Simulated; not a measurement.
**Molecular dynamics of CH$_{5}$Al (part 1 of 3)**

The run: molecular dynamics of CH$_{5}$Al. Method and program: RKS B3LYP-D4/def2-SVP.

It belongs to a series of runs on one base structure; here: dynamics from the start. Figures and captions count atoms from 1; the log counts them from 0 in places.

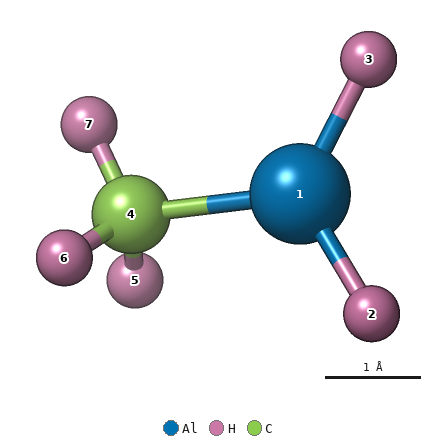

*The starting structure (ball-and-stick view, seen at a tilt; atoms are numbered from 1 in the order of the input). Sticks mark near contacts.*

Bond lengths as drawn: Al–C 1.96 Å, Al–H 1.59 Å and C–H 1.10 to 1.11 Å.

## Input file
```yaml
crystal:
  periodic: [false, false, false]
  atoms:
    - { symbol: Al, position_ang: [0.006754, 0.001315, -0.008623] }
    - { symbol: H, position_ang: [-0.000233, -0.001683, 1.581891] }
    - { symbol: H, position_ang: [1.405649, -0.001753, -0.764732] }
    - { symbol: C, position_ang: [-1.688761, 0.002932, -0.991901] }
    - { symbol: H, position_ang: [-2.274349, -0.90546, -0.759779] }
    - { symbol: H, position_ang: [-2.322148, 0.85548, -0.686999] }
    - { symbol: H, position_ang: [-1.562613, 0.049169, -2.085556] }
basis:
  gaussian: { orbitals: def2-SVP }
hamiltonian:
  xc: b3lyp
  dispersion: d4
md:
  timestep: 0.25
  n_steps: 150
  ensemble: nvt_langevin
  temperature: 700.0
  initial_velocities: maxwell_boltzmann
  seed: 125019
  friction: 0.05
  temperature_schedule:
    - { n_steps: 37, end_temperature: 700.0 }
    - { n_steps: 113, end_temperature: 10.0 }
```

Hardware: 1 thread of Arm Neoverse V1, 24 GiB of memory available, shared host.

Command:
```bash
dft run input.yaml --threads 1 --pin off --max-ram 2048MiB --backend cpu --events-out ev --progress --plain --runs-dir out
```

## The program's output
```
Engine: dft, aarch64-unknown-linux-gnu
Functional definition: B3LYP
  parameter a0 = 0.2
  parameter ax = 0.72
  parameter ac = 0.81
  exchange = (1 - a0 - ax)*slater_x + ax*b88_x + a0*exact_x
  correlation = (1 - ac)*vwn_rpa_c + ac*lyp_c
606 factors; integrals over basis functions are off by at most 6.1e-4 eV
mean field evaluation 1: about -7707.1456 eV, gradient 4.8e1 eV
mean field evaluation 2: about -7703.1526 eV, gradient 5.7e1 eV
mean field evaluation 4: about -7712.8962 eV, gradient 5.6e-1 eV
mean field evaluation 8: about -7712.8964 eV, gradient 1.3e-3 eV
mean field -7712.89640258 eV, -283.4437148059 hartree, gradient 4.4e-5 eV, S^2 0.000000; 0 other end points of the search recorded, 0 dependent functions left out
the calculation of the forces begins
reference -7712.89662756 eV, -283.4437230736 hartree; 12, 12 occupied and 45, 45 virtual orbitals, 606 factors
md step     0: t =     0.00 fs  T =   600.0 K (target 700.0 K)  F+E_penalty+E_count = -7713.02295156 eV  E_kin = 0.542892 eV  (20 SCF iters)
these checks for a lower state are left out or cut short: starts, cluster_reference, orbital_swaps, neighbouring_geometries, increment
606 factors; integrals over basis functions are off by at most 6.0e-4 eV
mean field evaluation 16: about -7712.8944 eV, gradient 2.3e-5 eV
mean field -7712.89440004 eV, -283.4436412140 hartree, gradient 2.8e-5 eV, S^2 0.000000; 0 other end points of the search recorded, 0 dependent functions left out
the calculation of the forces begins
reference -7712.89462497 eV, -283.4436494800 hartree; 12, 12 occupied and 45, 45 virtual orbitals, 606 factors
md step     1: t =     0.25 fs  T =   618.8 K (target 700.0 K)  F+E_penalty+E_count = -7713.02099208 eV  E_kin = 0.559915 eV  (21 SCF iters)
[... from here on the SCF iterations and repeated set-up lines of each step are left out, up to the last step ...]
md step     2: t =     0.50 fs  T =   589.5 K (target 700.0 K)  F+E_penalty+E_count = -7713.01487134 eV  E_kin = 0.533378 eV  (21 SCF iters)
md step     3: t =     0.75 fs  T =   554.9 K (target 700.0 K)  F+E_penalty+E_count = -7713.00516181 eV  E_kin = 0.502060 eV  (21 SCF iters)
md step     4: t =     1.00 fs  T =   520.9 K (target 700.0 K)  F+E_penalty+E_count = -7712.99288556 eV  E_kin = 0.471364 eV  (21 SCF iters)
md step     5: t =     1.25 fs  T =   553.5 K (target 700.0 K)  F+E_penalty+E_count = -7712.97731074 eV  E_kin = 0.500818 eV  (21 SCF iters)
md step     6: t =     1.50 fs  T =   496.9 K (target 700.0 K)  F+E_penalty+E_count = -7712.95933696 eV  E_kin = 0.449627 eV  (21 SCF iters)
md step     7: t =     1.75 fs  T =   483.6 K (target 700.0 K)  F+E_penalty+E_count = -7712.94162684 eV  E_kin = 0.437592 eV  (21 SCF iters)
md step     8: t =     2.00 fs  T =   476.4 K (target 700.0 K)  F+E_penalty+E_count = -7712.92379015 eV  E_kin = 0.431054 eV  (20 SCF iters)
md step     9: t =     2.25 fs  T =   422.7 K (target 700.0 K)  F+E_penalty+E_count = -7712.90674547 eV  E_kin = 0.382503 eV  (19 SCF iters)
md step    10: t =     2.50 fs  T =   357.7 K (target 700.0 K)  F+E_penalty+E_count = -7712.89334690 eV  E_kin = 0.323618 eV  (20 SCF iters)
md step    11: t =     2.75 fs  T =   421.6 K (target 700.0 K)  F+E_penalty+E_count = -7712.88433475 eV  E_kin = 0.381463 eV  (20 SCF iters)
md step    12: t =     3.00 fs  T =   390.0 K (target 700.0 K)  F+E_penalty+E_count = -7712.87805196 eV  E_kin = 0.352913 eV  (20 SCF iters)
md step    13: t =     3.25 fs  T =   352.1 K (target 700.0 K)  F+E_penalty+E_count = -7712.87258155 eV  E_kin = 0.318604 eV  (20 SCF iters)
md step    14: t =     3.50 fs  T =   334.9 K (target 700.0 K)  F+E_penalty+E_count = -7712.86861140 eV  E_kin = 0.303058 eV  (17 SCF iters)
md step    15: t =     3.75 fs  T =   355.8 K (target 700.0 K)  F+E_penalty+E_count = -7712.86731051 eV  E_kin = 0.321962 eV  (19 SCF iters)
md step    16: t =     4.00 fs  T =   371.5 K (target 700.0 K)  F+E_penalty+E_count = -7712.86956483 eV  E_kin = 0.336150 eV  (19 SCF iters)
md step    17: t =     4.25 fs  T =   384.8 K (target 700.0 K)  F+E_penalty+E_count = -7712.87309085 eV  E_kin = 0.348187 eV  (19 SCF iters)
md step    18: t =     4.50 fs  T =   477.3 K (target 700.0 K)  F+E_penalty+E_count = -7712.87669562 eV  E_kin = 0.431903 eV  (19 SCF iters)
md step    19: t =     4.75 fs  T =   524.8 K (target 700.0 K)  F+E_penalty+E_count = -7712.88172730 eV  E_kin = 0.474837 eV  (20 SCF iters)
md step    20: t =     5.00 fs  T =   521.9 K (target 700.0 K)  F+E_penalty+E_count = -7712.88646640 eV  E_kin = 0.472245 eV  (21 SCF iters)
md step    21: t =     5.25 fs  T =   452.5 K (target 700.0 K)  F+E_penalty+E_count = -7712.88766068 eV  E_kin = 0.409452 eV  (21 SCF iters)
md step    22: t =     5.50 fs  T =   436.4 K (target 700.0 K)  F+E_penalty+E_count = -7712.88668055 eV  E_kin = 0.394879 eV  (21 SCF iters)
md step    23: t =     5.75 fs  T =   443.8 K (target 700.0 K)  F+E_penalty+E_count = -7712.88421262 eV  E_kin = 0.401588 eV  (21 SCF iters)
md step    24: t =     6.00 fs  T =   338.4 K (target 700.0 K)  F+E_penalty+E_count = -7712.88085538 eV  E_kin = 0.306234 eV  (20 SCF iters)
md step    25: t =     6.25 fs  T =   315.0 K (target 700.0 K)  F+E_penalty+E_count = -7712.87843873 eV  E_kin = 0.285021 eV  (20 SCF iters)
md step    26: t =     6.50 fs  T =   280.9 K (target 700.0 K)  F+E_penalty+E_count = -7712.87528188 eV  E_kin = 0.254142 eV  (20 SCF iters)
md step    27: t =     6.75 fs  T =   285.1 K (target 700.0 K)  F+E_penalty+E_count = -7712.86977275 eV  E_kin = 0.258002 eV  (21 SCF iters)
md step    28: t =     7.00 fs  T =   265.9 K (target 700.0 K)  F+E_penalty+E_count = -7712.86137202 eV  E_kin = 0.240585 eV  (20 SCF iters)
md step    29: t =     7.25 fs  T =   255.4 K (target 700.0 K)  F+E_penalty+E_count = -7712.85238054 eV  E_kin = 0.231062 eV  (20 SCF iters)
md step    30: t =     7.50 fs  T =   279.1 K (target 700.0 K)  F+E_penalty+E_count = -7712.84510184 eV  E_kin = 0.252504 eV  (20 SCF iters)
md step    31: t =     7.75 fs  T =   306.5 K (target 700.0 K)  F+E_penalty+E_count = -7712.84065222 eV  E_kin = 0.277308 eV  (19 SCF iters)
md step    32: t =     8.00 fs  T =   317.7 K (target 700.0 K)  F+E_penalty+E_count = -7712.83943003 eV  E_kin = 0.287422 eV  (19 SCF iters)
md step    33: t =     8.25 fs  T =   370.3 K (target 700.0 K)  F+E_penalty+E_count = -7712.84110899 eV  E_kin = 0.335057 eV  (20 SCF iters)
md step    34: t =     8.50 fs  T =   378.4 K (target 700.0 K)  F+E_penalty+E_count = -7712.84401926 eV  E_kin = 0.342393 eV  (20 SCF iters)
md step    35: t =     8.75 fs  T =   399.8 K (target 700.0 K)  F+E_penalty+E_count = -7712.84857902 eV  E_kin = 0.361777 eV  (20 SCF iters)
md step    36: t =     9.00 fs  T =   458.3 K (target 700.0 K)  F+E_penalty+E_count = -7712.85626270 eV  E_kin = 0.414708 eV  (21 SCF iters)
md step    37: t =     9.25 fs  T =   506.0 K (target 700.0 K)  F+E_penalty+E_count = -7712.86602332 eV  E_kin = 0.457874 eV  (21 SCF iters)
md step    38: t =     9.50 fs  T =   573.2 K (target 696.9 K)  F+E_penalty+E_count = -7712.87665999 eV  E_kin = 0.518656 eV  (21 SCF iters)
md step    39: t =     9.75 fs  T =   571.7 K (target 690.8 K)  F+E_penalty+E_count = -7712.88679141 eV  E_kin = 0.517243 eV  (21 SCF iters)
md step    40: t =    10.00 fs  T =   572.2 K (target 684.7 K)  F+E_penalty+E_count = -7712.89436105 eV  E_kin = 0.517766 eV  (21 SCF iters)
md step    41: t =    10.25 fs  T =   509.7 K (target 678.6 K)  F+E_penalty+E_count = -7712.89766693 eV  E_kin = 0.461223 eV  (21 SCF iters)
md step    42: t =    10.50 fs  T =   469.4 K (target 672.5 K)  F+E_penalty+E_count = -7712.89670687 eV  E_kin = 0.424725 eV  (21 SCF iters)
md step    43: t =    10.75 fs  T =   498.8 K (target 666.4 K)  F+E_penalty+E_count = -7712.89134609 eV  E_kin = 0.451355 eV  (21 SCF iters)
md step    44: t =    11.00 fs  T =   458.5 K (target 660.3 K)  F+E_penalty+E_count = -7712.88180056 eV  E_kin = 0.414864 eV  (21 SCF iters)
md step    45: t =    11.25 fs  T =   429.1 K (target 654.2 K)  F+E_penalty+E_count = -7712.86858381 eV  E_kin = 0.388247 eV  (21 SCF iters)
md step    46: t =    11.50 fs  T =   476.7 K (target 648.1 K)  F+E_penalty+E_count = -7712.85244346 eV  E_kin = 0.431364 eV  (21 SCF iters)
md step    47: t =    11.75 fs  T =   479.7 K (target 642.0 K)  F+E_penalty+E_count = -7712.83576698 eV  E_kin = 0.434040 eV  (21 SCF iters)
md step    48: t =    12.00 fs  T =   523.6 K (target 635.9 K)  F+E_penalty+E_count = -7712.82151000 eV  E_kin = 0.473757 eV  (21 SCF iters)
md step    49: t =    12.25 fs  T =   551.1 K (target 629.8 K)  F+E_penalty+E_count = -7712.80889434 eV  E_kin = 0.498647 eV  (21 SCF iters)
md step    50: t =    12.50 fs  T =   609.4 K (target 623.7 K)  F+E_penalty+E_count = -7712.79766045 eV  E_kin = 0.551425 eV  (21 SCF iters)
md step    51: t =    12.75 fs  T =   617.8 K (target 617.6 K)  F+E_penalty+E_count = -7712.78914183 eV  E_kin = 0.559042 eV  (21 SCF iters)
md step    52: t =    13.00 fs  T =   508.4 K (target 611.5 K)  F+E_penalty+E_count = -7712.78233828 eV  E_kin = 0.459967 eV  (21 SCF iters)
md step    53: t =    13.25 fs  T =   537.3 K (target 605.4 K)  F+E_penalty+E_count = -7712.77467894 eV  E_kin = 0.486200 eV  (21 SCF iters)
md step    54: t =    13.50 fs  T =   585.9 K (target 599.2 K)  F+E_penalty+E_count = -7712.76574635 eV  E_kin = 0.530144 eV  (21 SCF iters)
md step    55: t =    13.75 fs  T =   653.1 K (target 593.1 K)  F+E_penalty+E_count = -7712.75514718 eV  E_kin = 0.590909 eV  (21 SCF iters)
md step    56: t =    14.00 fs  T =   608.3 K (target 587.0 K)  F+E_penalty+E_count = -7712.74268537 eV  E_kin = 0.550401 eV  (21 SCF iters)
md step    57: t =    14.25 fs  T =   626.1 K (target 580.9 K)  F+E_penalty+E_count = -7712.73109797 eV  E_kin = 0.566470 eV  (21 SCF iters)
md step    58: t =    14.50 fs  T =   669.0 K (target 574.8 K)  F+E_penalty+E_count = -7712.72159660 eV  E_kin = 0.605368 eV  (21 SCF iters)
md step    59: t =    14.75 fs  T =   588.0 K (target 568.7 K)  F+E_penalty+E_count = -7712.71203260 eV  E_kin = 0.532016 eV  (21 SCF iters)
md step    60: t =    15.00 fs  T =   551.5 K (target 562.6 K)  F+E_penalty+E_count = -7712.70202299 eV  E_kin = 0.499016 eV  (21 SCF iters)
md step    61: t =    15.25 fs  T =   537.1 K (target 556.5 K)  F+E_penalty+E_count = -7712.69333161 eV  E_kin = 0.485977 eV  (22 SCF iters)
md step    62: t =    15.50 fs  T =   555.9 K (target 550.4 K)  F+E_penalty+E_count = -7712.68773271 eV  E_kin = 0.502989 eV  (21 SCF iters)
md step    63: t =    15.75 fs  T =   571.9 K (target 544.3 K)  F+E_penalty+E_count = -7712.68673540 eV  E_kin = 0.517459 eV  (21 SCF iters)
md step    64: t =    16.00 fs  T =   578.8 K (target 538.2 K)  F+E_penalty+E_count = -7712.69115769 eV  E_kin = 0.523704 eV  (21 SCF iters)
md step    65: t =    16.25 fs  T =   540.9 K (target 532.1 K)  F+E_penalty+E_count = -7712.69979960 eV  E_kin = 0.489373 eV  (21 SCF iters)
md step    66: t =    16.50 fs  T =   513.8 K (target 526.0 K)  F+E_penalty+E_count = -7712.70894670 eV  E_kin = 0.464919 eV  (21 SCF iters)
md step    67: t =    16.75 fs  T =   548.4 K (target 519.9 K)  F+E_penalty+E_count = -7712.71871039 eV  E_kin = 0.496208 eV  (21 SCF iters)
md step    68: t =    17.00 fs  T =   611.6 K (target 513.8 K)  F+E_penalty+E_count = -7712.73229837 eV  E_kin = 0.553349 eV  (21 SCF iters)
md step    69: t =    17.25 fs  T =   612.5 K (target 507.7 K)  F+E_penalty+E_count = -7712.74857734 eV  E_kin = 0.554210 eV  (21 SCF iters)
md step    70: t =    17.50 fs  T =   677.6 K (target 501.5 K)  F+E_penalty+E_count = -7712.76523810 eV  E_kin = 0.613073 eV  (21 SCF iters)
md step    71: t =    17.75 fs  T =   687.2 K (target 495.4 K)  F+E_penalty+E_count = -7712.78044085 eV  E_kin = 0.621753 eV  (21 SCF iters)
md step    72: t =    18.00 fs  T =   707.9 K (target 489.3 K)  F+E_penalty+E_count = -7712.79306960 eV  E_kin = 0.640526 eV  (21 SCF iters)
md step    73: t =    18.25 fs  T =   698.1 K (target 483.2 K)  F+E_penalty+E_count = -7712.80274881 eV  E_kin = 0.631647 eV  (21 SCF iters)
md step    74: t =    18.50 fs  T =   676.9 K (target 477.1 K)  F+E_penalty+E_count = -7712.80869639 eV  E_kin = 0.612473 eV  (21 SCF iters)
md step    75: t =    18.75 fs  T =   625.5 K (target 471.0 K)  F+E_penalty+E_count = -7712.81117522 eV  E_kin = 0.565951 eV  (21 SCF iters)
md step    76: t =    19.00 fs  T =   656.5 K (target 464.9 K)  F+E_penalty+E_count = -7712.80939344 eV  E_kin = 0.593989 eV  (21 SCF iters)
md step    77: t =    19.25 fs  T =   678.1 K (target 458.8 K)  F+E_penalty+E_count = -7712.80243624 eV  E_kin = 0.613590 eV  (21 SCF iters)
md step    78: t =    19.50 fs  T =   617.0 K (target 452.7 K)  F+E_penalty+E_count = -7712.79182332 eV  E_kin = 0.558266 eV  (21 SCF iters)
md step    79: t =    19.75 fs  T =   665.9 K (target 446.6 K)  F+E_penalty+E_count = -7712.77736967 eV  E_kin = 0.602529 eV  (21 SCF iters)
md step    80: t =    20.00 fs  T =   649.2 K (target 440.5 K)  F+E_penalty+E_count = -7712.75774957 eV  E_kin = 0.587378 eV  (21 SCF iters)
md step    81: t =    20.25 fs  T =   628.8 K (target 434.4 K)  F+E_penalty+E_count = -7712.73505540 eV  E_kin = 0.568965 eV  (21 SCF iters)
md step    82: t =    20.50 fs  T =   616.1 K (target 428.3 K)  F+E_penalty+E_count = -7712.71099767 eV  E_kin = 0.557445 eV  (22 SCF iters)
md step    83: t =    20.75 fs  T =   595.8 K (target 422.2 K)  F+E_penalty+E_count = -7712.68756886 eV  E_kin = 0.539100 eV  (21 SCF iters)
md step    84: t =    21.00 fs  T =   639.0 K (target 416.1 K)  F+E_penalty+E_count = -7712.66544241 eV  E_kin = 0.578147 eV  (20 SCF iters)
md step    85: t =    21.25 fs  T =   628.7 K (target 410.0 K)  F+E_penalty+E_count = -7712.64517497 eV  E_kin = 0.568841 eV  (20 SCF iters)
md step    86: t =    21.50 fs  T =   524.3 K (target 403.8 K)  F+E_penalty+E_count = -7712.62900700 eV  E_kin = 0.474426 eV  (20 SCF iters)
md step    87: t =    21.75 fs  T =   528.1 K (target 397.7 K)  F+E_penalty+E_count = -7712.61631098 eV  E_kin = 0.477791 eV  (19 SCF iters)
md step    88: t =    22.00 fs  T =   486.3 K (target 391.6 K)  F+E_penalty+E_count = -7712.60717937 eV  E_kin = 0.440013 eV  (19 SCF iters)
md step    89: t =    22.25 fs  T =   492.4 K (target 385.5 K)  F+E_penalty+E_count = -7712.60377157 eV  E_kin = 0.445541 eV  (20 SCF iters)
md step    90: t =    22.50 fs  T =   496.5 K (target 379.4 K)  F+E_penalty+E_count = -7712.60635409 eV  E_kin = 0.449208 eV  (20 SCF iters)
md step    91: t =    22.75 fs  T =   450.5 K (target 373.3 K)  F+E_penalty+E_count = -7712.61142842 eV  E_kin = 0.407612 eV  (20 SCF iters)
md step    92: t =    23.00 fs  T =   448.4 K (target 367.2 K)  F+E_penalty+E_count = -7712.61842302 eV  E_kin = 0.405715 eV  (20 SCF iters)
md step    93: t =    23.25 fs  T =   495.8 K (target 361.1 K)  F+E_penalty+E_count = -7712.62800532 eV  E_kin = 0.448567 eV  (21 SCF iters)
md step    94: t =    23.50 fs  T =   527.6 K (target 355.0 K)  F+E_penalty+E_count = -7712.63843545 eV  E_kin = 0.477410 eV  (21 SCF iters)
md step    95: t =    23.75 fs  T =   475.9 K (target 348.9 K)  F+E_penalty+E_count = -7712.64852445 eV  E_kin = 0.430621 eV  (21 SCF iters)
md step    96: t =    24.00 fs  T =   485.8 K (target 342.8 K)  F+E_penalty+E_count = -7712.65613170 eV  E_kin = 0.439560 eV  (21 SCF iters)
md step    97: t =    24.25 fs  T =   474.7 K (target 336.7 K)  F+E_penalty+E_count = -7712.66046888 eV  E_kin = 0.429484 eV  (21 SCF iters)
md step    98: t =    24.50 fs  T =   482.3 K (target 330.6 K)  F+E_penalty+E_count = -7712.66291492 eV  E_kin = 0.436390 eV  (21 SCF iters)
md step    99: t =    24.75 fs  T =   492.0 K (target 324.5 K)  F+E_penalty+E_count = -7712.66333355 eV  E_kin = 0.445204 eV  (21 SCF iters)
md step   100: t =    25.00 fs  T =   457.7 K (target 318.4 K)  F+E_penalty+E_count = -7712.66149617 eV  E_kin = 0.414111 eV  (21 SCF iters)
md step   101: t =    25.25 fs  T =   433.6 K (target 312.3 K)  F+E_penalty+E_count = -7712.65863010 eV  E_kin = 0.392347 eV  (21 SCF iters)
md step   102: t =    25.50 fs  T =   371.2 K (target 306.2 K)  F+E_penalty+E_count = -7712.65540409 eV  E_kin = 0.335854 eV  (21 SCF iters)
md step   103: t =    25.75 fs  T =   399.5 K (target 300.0 K)  F+E_penalty+E_count = -7712.65152113 eV  E_kin = 0.361481 eV  (20 SCF iters)
md step   104: t =    26.00 fs  T =   417.6 K (target 293.9 K)  F+E_penalty+E_count = -7712.64736528 eV  E_kin = 0.377865 eV  (22 SCF iters)
md step   105: t =    26.25 fs  T =   393.0 K (target 287.8 K)  F+E_penalty+E_count = -7712.64455009 eV  E_kin = 0.355608 eV  (20 SCF iters)
md step   106: t =    26.50 fs  T =   409.4 K (target 281.7 K)  F+E_penalty+E_count = -7712.64346481 eV  E_kin = 0.370406 eV  (20 SCF iters)
md step   107: t =    26.75 fs  T =   444.4 K (target 275.6 K)  F+E_penalty+E_count = -7712.64245624 eV  E_kin = 0.402063 eV  (20 SCF iters)
md step   108: t =    27.00 fs  T =   437.2 K (target 269.5 K)  F+E_penalty+E_count = -7712.64186985 eV  E_kin = 0.395577 eV  (21 SCF iters)
md step   109: t =    27.25 fs  T =   446.1 K (target 263.4 K)  F+E_penalty+E_count = -7712.64302248 eV  E_kin = 0.403673 eV  (21 SCF iters)
md step   110: t =    27.50 fs  T =   447.4 K (target 257.3 K)  F+E_penalty+E_count = -7712.64632767 eV  E_kin = 0.404833 eV  (21 SCF iters)
md step   111: t =    27.75 fs  T =   461.4 K (target 251.2 K)  F+E_penalty+E_count = -7712.65185140 eV  E_kin = 0.417492 eV  (21 SCF iters)
md step   112: t =    28.00 fs  T =   489.1 K (target 245.1 K)  F+E_penalty+E_count = -7712.65914214 eV  E_kin = 0.442558 eV  (21 SCF iters)
md step   113: t =    28.25 fs  T =   491.9 K (target 239.0 K)  F+E_penalty+E_count = -7712.66645644 eV  E_kin = 0.445050 eV  (21 SCF iters)
md step   114: t =    28.50 fs  T =   514.2 K (target 232.9 K)  F+E_penalty+E_count = -7712.67286422 eV  E_kin = 0.465225 eV  (21 SCF iters)
md step   115: t =    28.75 fs  T =   505.1 K (target 226.8 K)  F+E_penalty+E_count = -7712.67845622 eV  E_kin = 0.457064 eV  (21 SCF iters)
md step   116: t =    29.00 fs  T =   496.3 K (target 220.7 K)  F+E_penalty+E_count = -7712.68297432 eV  E_kin = 0.449042 eV  (21 SCF iters)
md step   117: t =    29.25 fs  T =   490.8 K (target 214.6 K)  F+E_penalty+E_count = -7712.68684121 eV  E_kin = 0.444056 eV  (20 SCF iters)
md step   118: t =    29.50 fs  T =   479.3 K (target 208.5 K)  F+E_penalty+E_count = -7712.69063939 eV  E_kin = 0.433675 eV  (20 SCF iters)
md step   119: t =    29.75 fs  T =   427.4 K (target 202.3 K)  F+E_penalty+E_count = -7712.69435578 eV  E_kin = 0.386732 eV  (20 SCF iters)
md step   120: t =    30.00 fs  T =   442.1 K (target 196.2 K)  F+E_penalty+E_count = -7712.69750735 eV  E_kin = 0.400041 eV  (20 SCF iters)
md step   121: t =    30.25 fs  T =   435.0 K (target 190.1 K)  F+E_penalty+E_count = -7712.69889317 eV  E_kin = 0.393570 eV  (20 SCF iters)
md step   122: t =    30.50 fs  T =   438.2 K (target 184.0 K)  F+E_penalty+E_count = -7712.69927538 eV  E_kin = 0.396477 eV  (20 SCF iters)
md step   123: t =    30.75 fs  T =   421.3 K (target 177.9 K)  F+E_penalty+E_count = -7712.69974515 eV  E_kin = 0.381215 eV  (21 SCF iters)
md step   124: t =    31.00 fs  T =   408.7 K (target 171.8 K)  F+E_penalty+E_count = -7712.69939349 eV  E_kin = 0.369807 eV  (21 SCF iters)
md step   125: t =    31.25 fs  T =   447.3 K (target 165.7 K)  F+E_penalty+E_count = -7712.69782056 eV  E_kin = 0.404687 eV  (21 SCF iters)
md step   126: t =    31.50 fs  T =   462.5 K (target 159.6 K)  F+E_penalty+E_count = -7712.69671904 eV  E_kin = 0.418520 eV  (22 SCF iters)
md step   127: t =    31.75 fs  T =   448.1 K (target 153.5 K)  F+E_penalty+E_count = -7712.69637066 eV  E_kin = 0.405406 eV  (20 SCF iters)
md step   128: t =    32.00 fs  T =   432.6 K (target 147.4 K)  F+E_penalty+E_count = -7712.69645103 eV  E_kin = 0.391457 eV  (20 SCF iters)
md step   129: t =    32.25 fs  T =   421.9 K (target 141.3 K)  F+E_penalty+E_count = -7712.69711065 eV  E_kin = 0.381739 eV  (21 SCF iters)
md step   130: t =    32.50 fs  T =   398.0 K (target 135.2 K)  F+E_penalty+E_count = -7712.69838556 eV  E_kin = 0.360095 eV  (21 SCF iters)
md step   131: t =    32.75 fs  T =   406.8 K (target 129.1 K)  F+E_penalty+E_count = -7712.70056556 eV  E_kin = 0.368048 eV  (21 SCF iters)
md step   132: t =    33.00 fs  T =   410.1 K (target 123.0 K)  F+E_penalty+E_count = -7712.70319622 eV  E_kin = 0.371038 eV  (21 SCF iters)
```

Run time: the B3LYP-D4/def2-SVP dynamics run behind this (7 atoms in its input) needed 3.1 min of wall time on one thread of Arm Neoverse V1. The machine was shared, and the program was a development build.
